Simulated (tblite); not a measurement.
# Molecular dynamics of C$_{4}$H$_{11}$GeP

The run: molecular dynamics of C$_{4}$H$_{11}$GeP. Method and program: GFN2-xTB Langevin dynamics, gas phase (tblite 0.8.0).

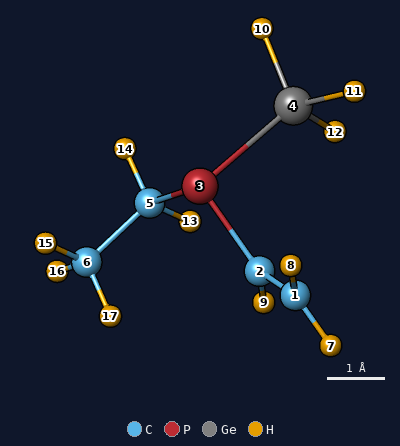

**Figure 1.** The starting structure (ball-and-stick view, seen at a tilt; atoms are numbered from 1 in the order of the input). Sticks mark near contacts. Bond lengths as drawn: C–C 1.32 to 1.52 Å, C–H 1.08 to 1.09 Å, C–P 1.82 to 1.87 Å, Ge–H 1.50 to 1.51 Å and Ge–P 2.32 Å.

### Input file
```
{"job": {"kind": "md", "xc": "GFN2-xTB", "basis": "xTB", "temperature": 600, "steps": 2000, "every": 50}, "charge": 0, "multiplicity": 1}
C      2.179795    -1.458104     0.809658
C      1.048459    -0.971372     0.323894
P      0.208794     0.467422     1.058707
Ge     1.087038     2.013897    -0.428065
C     -1.447426     0.271641     0.218539
C     -2.266999    -0.822883     0.888588
H      2.674292    -2.308707     0.367840
H      2.658565    -1.018723     1.670048
H      0.566838    -1.437509    -0.529571
H      0.450955     3.368714    -0.278017
H      2.552736     2.228646    -0.190911
H      0.971224     1.699897    -1.898899
H     -1.307105     0.044017    -0.842435
H     -1.971370     1.228808     0.295818
H     -2.430465    -0.586893     1.938405
H     -3.235446    -0.928592     0.402030
H     -1.746883    -1.778228     0.833920
```

The first line tells a small driver script what to run in tblite; the rest is the geometry in Å.

Hardware: 1 CPU thread, shared host.

Command:
```bash
OMP_NUM_THREADS=1 python <driver script> task.json out
```

### Log
```
t/fs     T/K      E/eV
    0.0   518.0   -505.41639
   25.0   317.0   -504.61722
   50.0   679.1   -504.87298
   75.0   482.2   -504.28001
  100.0   500.8   -504.60195
  125.0   591.6   -504.63023
  150.0   488.4   -504.43133
  175.0   640.8   -504.45626
  200.0   555.5   -504.22569
  225.0   569.5   -504.42018
  250.0   627.4   -504.38701
  275.0   414.0   -504.19888
  300.0   422.5   -504.24444
  325.0   561.8   -504.02804
  350.0   673.8   -504.49384
  375.0   482.6   -503.91209
  400.0   582.7   -504.56587
  425.0   552.9   -504.21963
  450.0   476.1   -504.22430
  475.0   542.0   -504.43384
  500.0   621.6   -504.65767
  525.0   461.3   -504.30418
  550.0   457.1   -504.25111
  575.0   573.3   -504.19917
  600.0   594.7   -504.03256
  625.0   587.8   -503.95443
  650.0   825.2   -504.01005
  675.0   641.5   -503.82284
  700.0   694.5   -503.75959
  725.0   765.2   -503.77733
  750.0   858.8   -503.64846
  775.0   743.1   -503.41660
  800.0  1017.9   -504.04480
  825.0   720.8   -503.73205
  850.0   862.9   -504.19296
  875.0   846.5   -504.23028
  900.0   684.6   -503.90608
  925.0   624.9   -503.99660
  950.0   511.8   -503.82081
  975.0   877.0   -504.32205
 1000.0   805.3   -504.22683
```

### Trajectory as extended XYZ (Å, eV, eV/Å), 6 of the 41 frames kept, from step=0 to step=40
```
17
Properties=species:S:1:pos:R:3:forces:R:3 step=0 time_fs=0.0 energy=-505.41639 temperature=518.0
C     2.1798   -1.4581    0.8097    0.0016  -0.0007   0.0014
C     1.0485   -0.9714    0.3239    0.0044  -0.0021   0.0022
P     0.2088    0.4674    1.0587   -0.0002  -0.0027   0.0010
Ge    1.0870    2.0139   -0.4281   -0.0011   0.0020  -0.0026
C    -1.4474    0.2716    0.2185    0.0023   0.0019   0.0007
C    -2.2670   -0.8229    0.8886    0.0013   0.0010   0.0000
H     2.6743   -2.3087    0.3678    0.0034  -0.0053   0.0005
H     2.6586   -1.0187    1.6700   -0.0061   0.0000  -0.0051
H     0.5668   -1.4375   -0.5296    0.0018   0.0061   0.0018
H     0.4510    3.3687   -0.2780    0.0031  -0.0019   0.0026
H     2.5527    2.2286   -0.1909    0.0043   0.0079  -0.0002
H     0.9712    1.6999   -1.8989   -0.0033  -0.0037   0.0026
H    -1.3071    0.0440   -0.8424   -0.0056   0.0028  -0.0012
H    -1.9714    1.2288    0.2958   -0.0004  -0.0026  -0.0056
H    -2.4305   -0.5869    1.9384   -0.0018  -0.0001  -0.0061
H    -3.2354   -0.9286    0.4020    0.0007  -0.0031   0.0064
H    -1.7469   -1.7782    0.8339   -0.0043   0.0005   0.0017
17
Properties=species:S:1:pos:R:3:forces:R:3 step=8 time_fs=200.0 energy=-504.22569 temperature=555.5
C     1.8313   -1.5191    1.0025   -1.7643   0.3536  -0.9981
C     0.7573   -0.9757    0.4170    0.6279  -0.0718   0.5527
P    -0.0073    0.5774    0.9959    0.5607  -0.1840   0.8597
Ge    0.5269    1.8915   -0.7748    0.3734   0.7690   0.4749
C    -1.7375    0.3574    0.4414   -1.2825  -0.9227  -2.3870
C    -2.7125   -0.2209    1.5352    0.5032  -1.4306  -1.9757
H     2.1680   -2.4709    0.6279    0.5240   0.1817   0.3878
H     2.1582   -0.9708    1.8367    0.9959  -0.1473   0.8388
H     0.3338   -1.4700   -0.4218   -0.5631  -0.2579  -0.6743
H     1.7216    2.8156   -0.3402   -0.4959  -0.5593  -0.6791
H     0.4719    1.2773   -2.1352    0.4332   0.0513  -0.2386
H    -0.6639    2.8069   -0.8229    0.0320   0.3316  -0.0834
H    -1.6088   -0.3315   -0.4870   -0.6470   0.5718   1.2451
H    -2.0403    1.3321   -0.0579   -0.2622  -0.9101   1.0151
H    -2.0174   -0.3005    2.3117    0.1290  -0.1368   1.8739
H    -3.6019    0.2961    1.7168   -0.6119   1.8673   0.4606
H    -3.2211   -1.2272    1.4049    1.4477   0.4942  -0.6724
17
Properties=species:S:1:pos:R:3:forces:R:3 step=16 time_fs=400.0 energy=-504.56587 temperature=582.7
C     1.7735   -1.0983    0.7861    0.1169   0.3601  -0.4447
C     0.4674   -0.8387    0.8949    0.5623   1.6756  -0.2163
P     0.0433    0.9628    1.2718    1.5282   0.1308  -0.1736
Ge    0.3945    1.7566   -0.9591   -0.7219  -0.4896   0.2283
C    -1.7646    0.8529    1.1767   -1.2921   2.1289   2.4156
C    -2.2739    0.3473    2.5585   -1.4978  -0.1837  -1.6552
H     2.2393   -2.0061    0.3900   -0.5360   0.1377   0.4292
H     2.5244   -0.2876    0.9548   -0.8549  -0.7065   0.0546
H    -0.4142   -1.4240    0.6719    0.4479  -0.5271   0.0870
H     1.5338    0.9345   -1.4435    0.5998   0.2077  -0.1694
H    -0.6679    1.1154   -1.9215    0.1693   0.5928   0.3093
H     0.5501    3.2770   -1.2466   -0.0480  -0.7191   0.0178
H    -1.9018    0.2083    0.3896   -1.1605  -1.4567  -1.7431
H    -2.2847    1.8501    1.0381    0.7860  -0.9145  -0.4385
H    -2.4695    1.1512    3.2182    0.1325   0.9153   0.5676
H    -3.2451   -0.2071    2.5196    0.8831   0.1493  -0.2920
H    -1.4969   -0.2376    2.9292    0.8852  -1.3010   1.0233
17
Properties=species:S:1:pos:R:3:forces:R:3 step=24 time_fs=600.0 energy=-504.03256 temperature=594.7
C     1.0175   -1.3448    0.9255   -0.8001  -2.0944   1.0835
C     0.1267   -0.6723    1.6629    0.8851  -0.0803   0.4357
P     0.0251    1.1869    1.5938   -1.3316  -1.0431  -1.1200
Ge    0.2657    1.6096   -0.8227    1.6766   0.8557   0.9731
C    -1.9315    1.2560    1.4197    1.7570  -2.3301   0.3926
C    -2.7251    0.6221    2.5614    0.5069   4.5871  -0.3713
H     1.3088   -2.4833    0.9955   -0.8558   2.2706   0.1571
H     1.4083   -0.8623    0.0866    0.8479   0.5199  -1.0160
H    -0.3479   -1.1097    2.5599    0.2643   0.2037  -0.5790
H     1.2814    2.9038   -0.7657   -0.5693  -1.0080  -0.1844
H     0.6713    0.8870   -2.1163    0.1548  -0.1881   0.4701
H    -0.8985    2.2977   -1.3373   -1.1670   0.5268  -0.2319
H    -2.0949    0.5706    0.6162   -0.2535   0.2290  -1.1859
H    -2.1540    2.2530    1.2391   -0.5891   1.5699  -0.4472
H    -2.2594    1.0139    3.4144    0.8539  -0.3832   1.8775
H    -3.6461    1.1790    2.5994   -0.9990  -0.5458  -0.3096
H    -2.7793   -0.3739    2.4582   -0.3810  -3.0897   0.0556
17
Properties=species:S:1:pos:R:3:forces:R:3 step=32 time_fs=800.0 energy=-504.04480 temperature=1017.9
C     0.9393   -1.1626    0.9409   -2.0688   2.0350   2.7076
C    -0.0100   -0.6241    1.7870    2.0179   0.9077  -1.5615
P    -0.5246    1.1739    1.9149    0.7763  -0.3927   0.4408
Ge    0.1531    1.6583   -0.1873    0.1455   0.4641  -1.5409
C    -2.2837    0.9175    1.5770   -3.1068   0.8183  -0.3263
C    -3.2224    0.8635    2.8386    1.1667   1.0006   0.0580
H     1.3695   -2.0298    1.3260    0.5050  -1.5071  -0.2048
H     1.4558   -0.5823    0.2062   -0.2252  -0.3501  -0.2969
H    -0.2785   -1.0804    2.7142   -0.2667  -0.7509   0.1062
H    -0.5214    0.5621   -1.0841    0.2577   0.5757   0.0451
H     0.2762    3.0316   -1.0380   -0.3924  -0.8562   0.6764
H     1.5979    1.2381   -0.2082    0.2142   0.2832  -0.1527
H    -2.3469    0.0732    0.9267   -0.2350  -1.1629  -0.0918
H    -2.8553    1.6574    0.9616    1.2717   0.3471   0.1501
H    -2.5914    1.4043    3.6146   -1.2816  -0.6744  -0.4466
H    -4.2075    1.3888    2.6827    1.2160  -0.5140   0.1406
H    -3.4162   -0.1522    3.1331    0.0056  -0.2234   0.2966
17
Properties=species:S:1:pos:R:3:forces:R:3 step=40 time_fs=1000.0 energy=-504.22683 temperature=805.3
C     1.1319   -0.4513    1.9769   -0.2145   0.8188   2.1370
C    -0.0268   -0.1439    1.4524   -0.6400  -1.1226  -2.8869
P    -0.9359    1.4184    1.8963    0.8897  -1.1144  -0.9579
Ge   -0.0989    2.4932    0.0152   -1.4122  -1.0287  -0.9001
C    -2.6166    0.8968    1.3167   -0.0698  -1.2296   2.4423
C    -3.2483    0.3170    2.6505   -1.3207   3.6805  -0.8397
H     1.6503   -1.3690    1.8151    0.4218   0.0464  -0.1682
H     1.3219    0.1866    2.8485    0.8753  -0.6167  -0.1443
H    -0.2228   -0.8182    0.4900   -0.6514   1.5616   1.7288
H    -1.1823    2.7881   -1.0586    0.2613   0.0331   0.4630
H     0.3363    3.7510    0.4982    0.5770   1.6258   0.3965
H     0.9693    1.9895   -0.8766    0.3661  -0.2799   0.0338
H    -2.6074    0.2103    0.5032   -0.0140  -0.4883  -0.5262
H    -3.1756    1.7459    1.1223   -1.0095   1.7298  -0.8371
H    -2.8687    1.0172    3.4231   -0.4681  -0.6346  -0.0317
H    -4.3640    0.2624    2.7516    0.7614   0.5875  -0.6572
H    -2.9631   -0.6206    2.8253    1.6475  -3.5687   0.7479
```

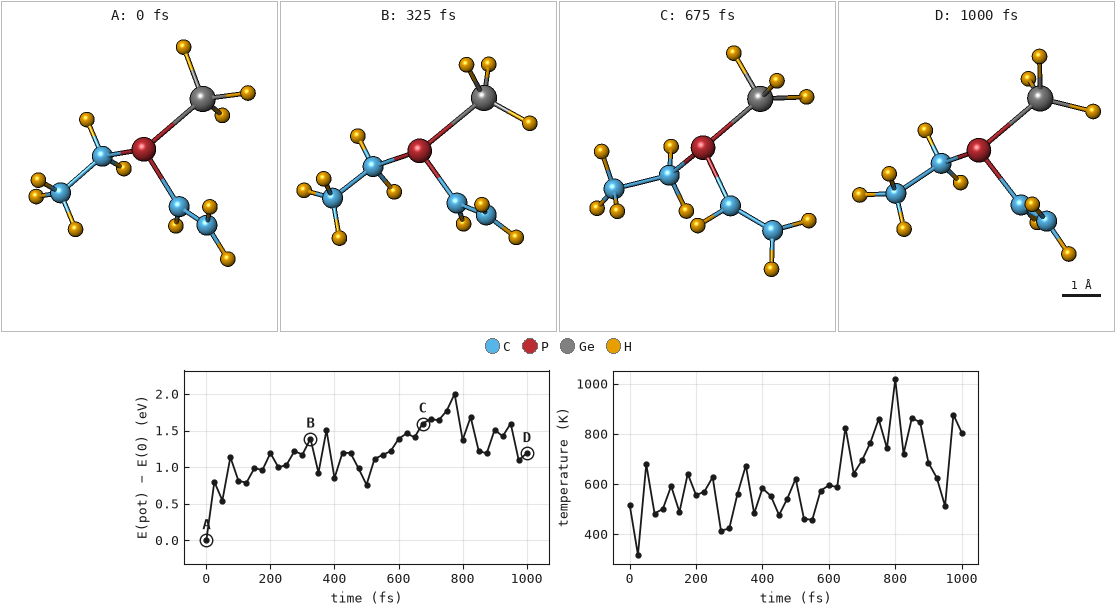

**Figure 2.** Frames of the molecular dynamics (ball-and-stick, seen at a tilt) above the curves, on which the letters mark them. The trajectory kept here has 41 frames over 1000 fs. The temperature starts at 518 K, ranges from 317 to 1018 K and averages 704 K over the second half. The potential energy ends 1.190 eV above its first value. After an unweighted best fit of the last frame on the first, the root-mean-square displacement is 0.68 Å, and H12 has moved furthest (1.50 Å).

### Results in brief

| quantity | value |
| --- | --- |
| outcome | finished |
| mean temperature over the second half | 704 K |
| trajectory | 41 frames kept, 1000 fs |
| wall time | 38 s |
| peak memory | 0.18 GiB |

Hardware used: one thread of Intel Xeon at 2.5 GHz. The machine was shared with other jobs.
